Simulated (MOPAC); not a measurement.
## Frequency calculation, with input and output: CH₄AlBrO₂ (part 1 of 3)

The run: frequency calculation of CH₄AlBrO₂, SMILES C[O][Al]([OH])[Br]. Method and program: PM3, closed shell (MOPAC 23.2.5).

The geometry was optimised with PM3.

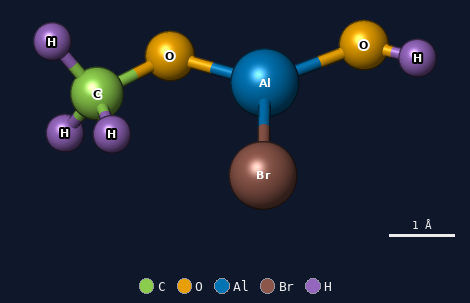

Figure 1. The input geometry (ball-and-stick view, seen at a tilt). Sticks mark near contacts. Bond lengths as drawn: Al–Br 2.34 Å, Al–O 1.71 Å, C–H 1.10 Å, C–O 1.38 Å and H–O 0.94 Å.

Input file (run.mop)
```
PM3 FORCE THERMO SINGLET THREADS=1 AUX(PRECISION=6)
frequencies of CH4AlBrO2
C[O][Al]([OH])[Br]
C      0.248969 +1    -1.225962 +1    -0.881667 +1
O     -0.035595 +1    -0.846823 +1     0.418410 +1
Al    -0.165251 +1     0.845212 +1     0.637398 +1
O     -0.508051 +1     1.570968 +1     2.143735 +1
Br     0.130441 +1     2.293658 +1    -1.179141 +1
H      0.354747 +1    -0.370364 +1    -1.564512 +1
H      1.181729 +1    -1.805839 +1    -0.876347 +1
H     -0.559806 +1    -1.878333 +1    -1.237356 +1
H     -0.588230 +1     2.493831 +1     2.309155 +1
```

Run as:
```bash
mopac run.mop
```

Log
```
MOPAC v23.2.5
PM3 CALCULATION RESULTS

 *  PM3        - The PM3 Hamiltonian to be used
 *  SINGLET    - SPIN STATE DEFINED AS A SINGLET
 *  FORCE      - FORCE CALCULATION SPECIFIED
 *  THREADS=1  - MULTI-THREADING NOT USED
 *  AUX        - OUTPUT AUXILIARY INFORMATION
 *  THERMO     - THERMODYNAMIC QUANTITIES TO BE CALCULATED
PM3 FORCE THERMO SINGLET THREADS=1 AUX(PRECISION=6)
 frequencies of CH4AlBrO2
 C[O][Al]([OH])[Br]
   ATOM   CHEMICAL          X               Y               Z
  NUMBER   SYMBOL      (ANGSTROMS)     (ANGSTROMS)     (ANGSTROMS)

     1       C          0.24896900  *  -1.22596200  *  -0.88166700  *
     2       O         -0.03559500  *  -0.84682300  *   0.41841000  *
     3      Al         -0.16525100  *   0.84521200  *   0.63739800  *
     4       O         -0.50805100  *   1.57096800  *   2.14373500  *
     5      Br          0.13044100  *   2.29365800  *  -1.17914100  *
     6       H          0.35474700  *  -0.37036400  *  -1.56451200  *
     7       H          1.18172900  *  -1.80583900  *  -0.87634700  *
     8       H         -0.55980600  *  -1.87833300  *  -1.23735600  *
     9       H         -0.58823000  *   2.49383100  *   2.30915500  *

          CARTESIAN COORDINATES

    NO.       ATOM           X           Y           Z

     1         C          0.2490     -1.2260     -0.8817
     2         O         -0.0356     -0.8468      0.4184
     3        Al         -0.1653      0.8452      0.6374
     4         O         -0.5081      1.5710      2.1437
     5        Br          0.1304      2.2937     -1.1791
     6         H          0.3547     -0.3704     -1.5645
     7         H          1.1817     -1.8058     -0.8763
     8         H         -0.5598     -1.8783     -1.2374
     9         H         -0.5882      2.4938      2.3092

           Empirical Formula: C H4 O2 Al Br  =     9 atoms

      MOLECULAR POINT GROUP   :   Cs

 SINGLET STATE CALCULATION

      RHF CALCULATION, NO. OF DOUBLY OCCUPIED LEVELS = 15

          HEAT OF FORMATION =    -182.982289 KCALS/MOLE

          CARTESIAN COORDINATE DERIVATIVES

   NUMBER  ATOM         X            Y            Z

     1       C     -0.006424    -0.005806    -0.004446
     2       O      0.002502     0.009426     0.013485
     3      Al     -0.000981    -0.008105    -0.013107
     4       O      0.002923     0.004551     0.003733
     5      Br     -0.000359    -0.001344     0.011228
     6       H     -0.016207    -0.000814     0.001944
     7       H     -0.004440    -0.017060     0.011843
     8       H      0.012753     0.019755    -0.024333
     9       H      0.010234    -0.000603    -0.000346

 DIPOLE           X         Y         Z       TOTAL
 POINT-CHG.     1.579    -2.525    -0.006     2.978
 HYBRID         0.007     0.604     0.000     0.604
 SUM            1.587    -1.920    -0.006     2.491

          GRADIENT NORM =   0.05244

          MOLECULAR WEIGHT =  154.93

          ROTATIONAL CONSTANTS IN CM(-1)

          A =    0.10168967   B =    0.05469759   C =    0.03580798

           PRINCIPAL MOMENTS OF INERTIA IN UNITS OF 10**(-40)*GRAM-CM**2

          A =      275.2763   B =      511.7731   C =      781.7463

          ORIENTATION OF MOLECULE IN FORCE CALCULATION

    NO.       ATOM         X         Y         Z

     1          C      -1.2796   -2.2647   -0.0012
     2          O       0.1042   -2.2647   -0.0012
     3         Al       0.8002   -0.7016   -0.0012
     4          O       2.4847   -0.4265   -0.0024
     5         Br      -0.5704    1.1976    0.0014
     6          H      -1.7085   -1.2520   -0.0102
     7          H      -1.6253   -2.8151   -0.8866
     8          H      -1.6262   -2.7993    0.8934
     9          H       2.9095    0.4132   -0.0024

    FIRST DERIVATIVES WILL BE USED IN THE CALCULATION OF SECOND DERIVATIVES

          ESTIMATED TIME TO COMPLETE CALCULATION =        0.21 SECONDS

    FOR POINT-GROUP Cs   THERE ARE   2 UNIQUE SYMMETRY FUNCTIONS.

 STEP:   1 TIME =     0.00 SECS, INTEGRAL =      0.00 TIME LEFT: 172799.99
 STEP:   2 TIME =     0.00 SECS, INTEGRAL =      0.01 TIME LEFT: 172799.99
 STEP:   3 TIME =     0.00 SECS, INTEGRAL =      0.01 TIME LEFT: 172799.98
 STEP:   4 TIME =     0.01 SECS, INTEGRAL =      0.02 TIME LEFT: 172799.98
 STEP:   5 TIME =     0.00 SECS, INTEGRAL =      0.02 TIME LEFT: 172799.97
 STEP:   6 TIME =     0.01 SECS, INTEGRAL =      0.03 TIME LEFT: 172799.96
 STEP:   7 TIME =     0.01 SECS, INTEGRAL =      0.04 TIME LEFT: 172799.96
 STEP:   8 TIME =     0.00 SECS, INTEGRAL =      0.04 TIME LEFT: 172799.95
 STEP:   9 TIME =     0.01 SECS, INTEGRAL =      0.05 TIME LEFT: 172799.95
 STEP:  10 TIME =     0.01 SECS, INTEGRAL =      0.06 TIME LEFT: 172799.94
 STEP:  11 TIME =     0.00 SECS, INTEGRAL =      0.06 TIME LEFT: 172799.93
 STEP:  12 TIME =     0.00 SECS, INTEGRAL =      0.07 TIME LEFT: 172799.93
 STEP:  13 TIME =     0.00 SECS, INTEGRAL =      0.07 TIME LEFT: 172799.93
 STEP:  14 TIME =     0.00 SECS, INTEGRAL =      0.07 TIME LEFT: 172799.93
 STEP:  15 TIME =     0.00 SECS, INTEGRAL =      0.07 TIME LEFT: 172799.92
 STEP:  16 TIME =     0.00 SECS, INTEGRAL =      0.08 TIME LEFT: 172799.92
 STEP:  17 TIME =     0.00 SECS, INTEGRAL =      0.08 TIME LEFT: 172799.92
 STEP:  18 TIME =     0.00 SECS, INTEGRAL =      0.08 TIME LEFT: 172799.91
 STEP:  19 TIME =     0.00 SECS, INTEGRAL =      0.09 TIME LEFT: 172799.91
 STEP:  20 TIME =     0.00 SECS, INTEGRAL =      0.09 TIME LEFT: 172799.91
 STEP:  21 TIME =     0.00 SECS, INTEGRAL =      0.09 TIME LEFT: 172799.90
 STEP:  22                       INTEGRAL =      0.09 TIME LEFT: 172799.90
 STEP:  23                       INTEGRAL =      0.09 TIME LEFT: 172799.90
 STEP:  24                       INTEGRAL =      0.09 TIME LEFT: 172799.90
 STEP:  25 TIME =     0.00 SECS, INTEGRAL =      0.09 TIME LEFT: 172799.90
 STEP:  26 TIME =     0.00 SECS, INTEGRAL =      0.10 TIME LEFT: 172799.90
 STEP:  27 TIME =     0.00 SECS, INTEGRAL =      0.10 TIME LEFT: 172799.89

(To convert to Hartree/Bohr^2, multiply by (10^(-21) x N x a0^2)/(4.184 x 627.51) =  0.0642)

           FORCE MATRIX IN MILLIDYNES/ANGSTROM

                  C  1       O  2      Al  3       O  4      Br  5       H  6
 ------------------------------------------------------------------------------
     C    1  15.436008
     O    2   6.109651   9.661932
    Al    3   1.520950   5.197638  11.171097
     O    4   0.050703   0.230182   5.252097  11.881852
    Br    5   0.054014   0.139851   1.048276   0.159909   1.303507
     H    6   4.635131   0.428320   0.335684   0.004754   0.136694   5.255988
     H    7   4.657018   0.486685   0.037921   0.008582   0.005897   0.495286
     H    8   4.657858   0.484750   0.038086   0.008463   0.005774   0.496272
     H    9   0.029742   0.038212   0.618348   8.528449   0.025209   0.002481

                  H  7       H  8       H  9
 ------------------------------------------
     H    7   5.269656
     H    8   0.537764   5.269656
     H    9   0.004613   0.004655   8.902455

          HEAT OF FORMATION =    -182.982289 KCALS/MOLE

          ZERO POINT ENERGY      36.104 KCAL/MOL

         NOTE: SYSTEM IS NOT A GROUND STATE, THEREFORE ZERO POINT
         ENERGY IS NOT MEANINGFULL. ZERO POINT ENERGY PRINTED
         DOES NOT INCLUDE THE  1 IMAGINARY FREQUENCIES

           NORMAL COORDINATE ANALYSIS (Total motion = 1 Angstrom)

   Root No.       1         2         3         4         5         6         7         8

                 1 A"      2 A"      1 A'      2 A'      3 A"      3 A'      4 A"      4 A'

                -126.3     101.0     135.6     147.0     186.3     289.9     440.2     445.5

           1    0.0000   -0.0001   -0.0439   -0.0516    0.0000    0.0108    0.0000    0.0655
           2   -0.0000    0.0001   -0.0333    0.1434   -0.0000   -0.0441   -0.0000    0.1232
           3    0.0028   -0.1010    0.0000    0.0002    0.0020   -0.0001    0.0058    0.0001
           4    0.0000    0.0001   -0.0411   -0.0500   -0.0001    0.0000    0.0000    0.0896
           5   -0.0000   -0.0001   -0.0536    0.0539    0.0001    0.1298   -0.0000   -0.0766
           6    0.0145    0.1124   -0.0000    0.0001   -0.1767    0.0001    0.0081   -0.0001
           7    0.0000    0.0000   -0.0401    0.0534    0.0002   -0.1018    0.0000   -0.0503
           8   -0.0000   -0.0000   -0.0519    0.0073   -0.0002    0.1602   -0.0000    0.0008
           9    0.0045    0.0302   -0.0000   -0.0000    0.2490    0.0002    0.0044    0.0000
          10   -0.0000   -0.0001   -0.0825    0.0482   -0.0001   -0.0766   -0.0001   -0.0707
          11    0.0000    0.0000    0.2065    0.0470    0.0001   -0.0278    0.0001   -0.0186
          12   -0.0048   -0.0741    0.0002   -0.0000   -0.1304    0.0001   -0.0663    0.0000
          13   -0.0000    0.0000    0.0497   -0.0080   -0.0000    0.0467   -0.0000    0.0024
          14    0.0000   -0.0000   -0.0107   -0.0512    0.0000   -0.0633    0.0000   -0.0057
          15   -0.0038    0.0045   -0.0001   -0.0000   -0.0223   -0.0001   -0.0022   -0.0000
          16    0.0002   -0.0002   -0.0303   -0.0022    0.0000   -0.0960    0.0000    0.1242
          17   -0.0002    0.0002   -0.0264    0.1619   -0.0000   -0.0915   -0.0000    0.1555
          18    0.3182   -0.1913    0.0000    0.0002    0.0337   -0.0000    0.0056    0.0000
          19   -0.0152    0.1356   -0.0516   -0.0849   -0.0963    0.0792   -0.0074   -0.0111
          20    0.2792   -0.0209   -0.0280    0.1670   -0.0106   -0.0904   -0.0041    0.1818
          21   -0.1620   -0.1408   -0.0001   -0.0019    0.0458    0.0015    0.0114   -0.0045
          22    0.0149   -0.1359   -0.0516   -0.0849    0.0964    0.0792    0.0074   -0.0111
          23   -0.2790    0.0211   -0.0280    0.1669    0.0105   -0.0904    0.0040    0.1818
          24   -0.1624   -0.1405    0.0001    0.0024    0.0456   -0.0018    0.0114    0.0049
          25   -0.0000   -0.0001   -0.2461    0.0211   -0.0001    0.0455    0.0007   -0.0264
          26   -0.0000    0.0001    0.2907    0.0610    0.0001   -0.0911   -0.0007   -0.0420
          27   -0.0050   -0.0934    0.0004    0.0000   -0.1716   -0.0001    0.8793   -0.0000

   Root No.       9        10        11        12        13        14        15        16

                 5 A'      6 A'      5 A"      7 A'      8 A'      9 A'      6 A"     10 A'

                 827.6     840.2    1021.5    1052.5    1167.2    1252.2    1333.4    1383.2

           1   -0.0263   -0.0397   -0.0000   -0.0146    0.0149   -0.0943   -0.0000   -0.0560
           2   -0.0185   -0.0246    0.0000   -0.0453   -0.0472    0.0299    0.0000   -0.0413
           3    0.0000    0.0000   -0.0704   -0.0000   -0.0000    0.0001   -0.0482   -0.0000
           4   -0.0108   -0.0044    0.0001    0.0031    0.0361    0.1031   -0.0000    0.0288
           5   -0.0554   -0.1089   -0.0000   -0.0162    0.0681    0.0102   -0.0000   -0.0019
           6   -0.0000   -0.0001    0.0338   -0.0000    0.0000   -0.0001    0.0006   -0.0000
           7    0.0098   -0.0415    0.0000    0.0702   -0.0345    0.0050   -0.0000    0.0058
           8    0.0227    0.0721    0.0000    0.0385   -0.0346   -0.0064   -0.0000    0.0024
           9    0.0000    0.0001    0.0013   -0.0000   -0.0000    0.0000    0.0002    0.0000
          10   -0.0167    0.1279    0.0000   -0.0807    0.0269   -0.0035   -0.0000   -0.0030
          11    0.0486   -0.0024    0.0000   -0.0244    0.0092   -0.0016   -0.0000   -0.0012
          12    0.0000   -0.0001    0.0002    0.0000   -0.0001    0.0001   -0.0001    0.0001
          13    0.0006    0.0009   -0.0000   -0.0003   -0.0001    0.0002    0.0000    0.0001
          14   -0.0002   -0.0016   -0.0000   -0.0002   -0.0001    0.0004    0.0000    0.0003
          15    0.0000   -0.0000    0.0001    0.0000    0.0000   -0.0000   -0.0001   -0.0000
          16    0.0238    0.0555    0.0001    0.1502    0.1720   -0.3392    0.0003   -0.1473
          17    0.0031    0.0194   -0.0001    0.0251    0.0294   -0.0689   -0.0003   -0.0593
          18   -0.0000    0.0000    0.0810   -0.0001   -0.0001    0.0002    0.4463    0.0000
          19   -0.0827   -0.1666   -0.3905   -0.2124   -0.2452   -0.1269    0.1253    0.1234
          20    0.0065    0.0391   -0.0235    0.0536    0.1257   -0.1409   -0.2101    0.2567
          21    0.0041    0.0063    0.0930    0.0091   -0.0102    0.1018    0.0600   -0.2259
          22   -0.0827   -0.1666    0.3907   -0.2124   -0.2451   -0.1271   -0.1253    0.1237
          23    0.0065    0.0391    0.0233    0.0536    0.1257   -0.1408    0.2100    0.2564
          24   -0.0040   -0.0059    0.0924   -0.0086    0.0108   -0.1019    0.0605    0.2260
          25    0.5807   -0.1663   -0.0000   -0.1774    0.0683   -0.0083    0.0000   -0.0059
          26   -0.2799    0.1590    0.0000    0.0329   -0.0160    0.0008   -0.0000    0.0006
          27   -0.0007    0.0002   -0.0090    0.0001   -0.0001    0.0001   -0.0007    0.0001

   Root No.      17        18        19        20        21

                11 A'     12 A'      7 A"     13 A'     14 A'

                1484.2    3027.9    3034.7    3103.0    3982.1

           1   -0.1017    0.0091   -0.0001    0.0227   -0.0001
           2   -0.0040   -0.0581    0.0001    0.0123   -0.0000
           3    0.0001   -0.0001   -0.0594    0.0001    0.0000
           4    0.0361   -0.0011   -0.0000   -0.0001    0.0001
           5    0.0102    0.0004   -0.0000    0.0001    0.0002
           6    0.0000    0.0000    0.0001    0.0001    0.0000
           7   -0.0043    0.0006   -0.0000   -0.0001   -0.0005
           8   -0.0018    0.0004   -0.0000   -0.0001   -0.0008
           9   -0.0000    0.0000    0.0000    0.0000   -0.0000
          10    0.0010   -0.0000   -0.0000    0.0000   -0.0278
          11    0.0001    0.0000   -0.0000   -0.0000   -0.0506
          12   -0.0000    0.0000    0.0000    0.0000   -0.0000
          13   -0.0001   -0.0000    0.0000   -0.0000    0.0000
          14   -0.0005   -0.0001    0.0000   -0.0000   -0.0000
          15   -0.0000   -0.0000   -0.0000   -0.0000   -0.0000
          16    0.4358   -0.2128   -0.0000   -0.0712    0.0001
          17    0.1888    0.5498    0.0000    0.2183    0.0000
          18   -0.0002    0.0006   -0.0261    0.0003    0.0000
          19    0.1551    0.0541    0.1341   -0.0968    0.0001
          20   -0.1068    0.0672    0.2382   -0.1805   -0.0000
          21   -0.0151    0.1521    0.3663   -0.3105    0.0000
          22    0.1552    0.0538   -0.1336   -0.0963    0.0001
          23   -0.1068    0.0674   -0.2387   -0.1809   -0.0000
          24    0.0148   -0.1521    0.3662    0.3105    0.0000
          25    0.0015    0.0000    0.0000   -0.0001    0.4533
          26   -0.0006   -0.0000   -0.0000    0.0000    0.8243
          27   -0.0001    0.0000   -0.0002   -0.0000    0.0003

           MASS-WEIGHTED COORDINATE ANALYSIS (NORMAL COORDINATES)

   Root No.       1         2         3         4         5         6         7         8

                 1 A"      2 A"      1 A'      2 A'      3 A"      3 A'      4 A"      4 A'
```

The MOPAC run behind this (9 atoms in its input) needed 0.14 s of wall time on one thread of Intel Xeon Platinum 8375C (Ice Lake). The host was shared with other jobs, which can slow a run.
